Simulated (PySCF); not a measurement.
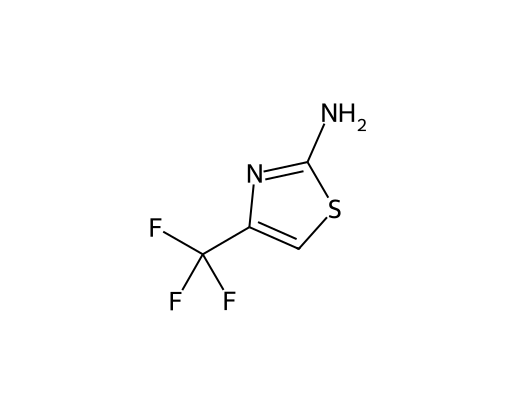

Structural formula above. The computed structure is the end point of a PBE0-D3(BJ)/def2-SVP optimisation. No frequency run is at hand to confirm it as a minimum.

Describe the 3D structure.

It has 13 atoms: 4 carbon, 3 hydrogen, 3 fluorine, 2 nitrogen and 1 sulfur (C4H3F3N2S). Its SMILES string is `Nc1nc(C(F)(F)F)cs1`. Independent rings (smallest set): 1 of 5 members, 1 of them aromatic. Among its groups: C–F bond. Coordination, clear cases only: 3 C trigonal planar; 1 N bent; 1 C tetrahedral; 1 S bent.

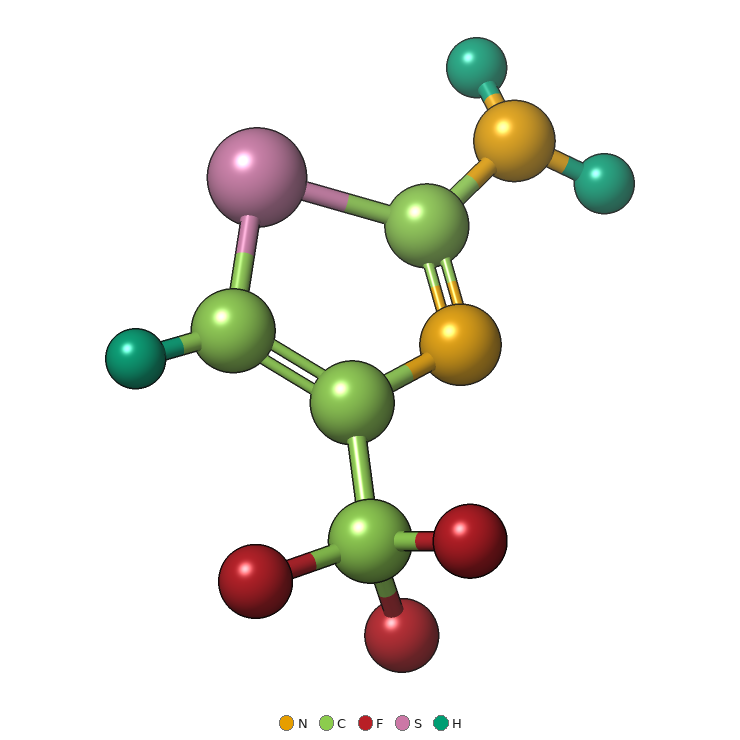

Cost: the PBE0-D3(BJ)/def2-SVP geometry optimisation behind this (13 atoms in its input) took 4.3 min on one thread (processor not recorded).
